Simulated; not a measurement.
## Mg3CdSe4 (random zinc-blende alloy of CdSe and MgSe): gap against volume, fitted and tested on a withheld row

System: Mg3CdSe4 (random zinc-blende alloy of CdSe and MgSe), 24 Mg, 32 Se and 8 Cd in the cell. Zinc-blende CdSe, 2 x 2 x 2 conventional cells, 24 of 32 Cd sites given to Mg at random (x = 0.750), lattice by Vegard's rule (a = 5.937 A); displaced by a Gaussian of 0.02 A. From the study “Scanning the volume in random zinc-blende alloy of CdSe and MgSe”.

Method: Kohn-Sham DFT, PBE, PAW set soft_1 (large core), plane waves. One k-point samples the zone, so gaps and level spacings can miss the band edges. The program's warnings: datasets by core. With the ions carried along unrelaxed the modulus tends to lie above the relaxed one. Local and semilocal functionals put gaps too low. Spin–orbit coupling is left out, and it can shift gaps where Se states form a band edge.

The atoms were relaxed once at the start and then carried along with the cell. A modulus read from these rows is that of clamped ions, which lies above the relaxed one where the sites aren't fixed by symmetry.

The table, with one value held back:

| volume (Å³/atom) | gap (eV) |
| --- | --- |
| 25.108 | 2.1851 |
| 25.893 | 2.0754 |
| 26.677 | 1.9707 |
| 27.462 | 1.8707 |
| 28.247 | 1.7752 |
| 29.031 | ? |
| 29.816 | 1.5968 |

What gap should the row at volume = 29.031 Å³/atom hold? Fit a suitable law to the other rows.

**Law.** While the same band edges bound the gap, it moves smoothly with the deformation; a parabola in u = ln(V/27.462) holds the slope and its change. In symbols, E_g = c0 + c1 u + c2 u², with gap in eV.

**Fit.** Least squares on 6 rows gives c0 = 1.87073, c1 = -3.41618 and c2 = 1.03307.

| volume (Å³/atom) | u | computed | fit | computed − fit |
| --- | --- | --- | --- | --- |
| 25.108 | -0.089617 | 2.1851 | 2.18517 | -0.00007 |
| 25.893 | -0.058831 | 2.0754 | 2.07528 | 0.00012 |
| 26.677 | -0.029001 | 1.9707 | 1.97067 | 0.00003 |
| 27.462 | 0 | 1.8707 | 1.87073 | -0.00003 |
| 28.247 | 0.028184 | 1.7752 | 1.77527 | -0.00007 |
| 29.816 | 0.082242 | 1.5968 | 1.59676 | 0.00004 |

The slope at u = 0 is -3.42 eV per unit of ln V, the volume deformation potential of the gap.

**Prediction.** At volume = 29.031 Å³/atom, u = 0.055561, so the law predicts 1.68411 eV. The computed value is 1.6840 eV, 0.00011 below the prediction (under 0.1 % of it). The row lies between fitted rows, so this is an interpolation. The miss is 1.7 times the rms residual of the fit, 0.00007.

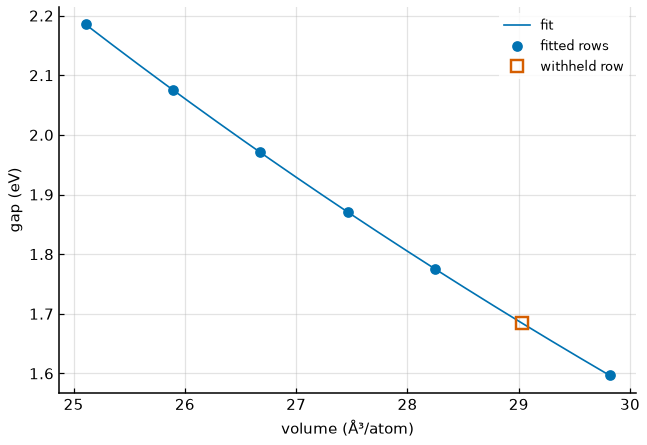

The rows, the fitted law and the withheld row.

Measured cost of this study's runs, whether or not they are used above (single point, PBE, Mg3CdSe4, 64 atoms, k-mesh 1×1×1, cutoff 450 eV): 7 runs, 21 to 23 s each, on 4 threads of Arm Neoverse V1, shared host.

[Hosts, paths, dates, database ids (printed as entryN), source tags and the programs' standing remarks are cut or masked in the printed files.]

[Scripts of this kind were picked in part by their result: those with far moves, changed bonds, near-zero gaps or large misses at database cells are mostly left out.]
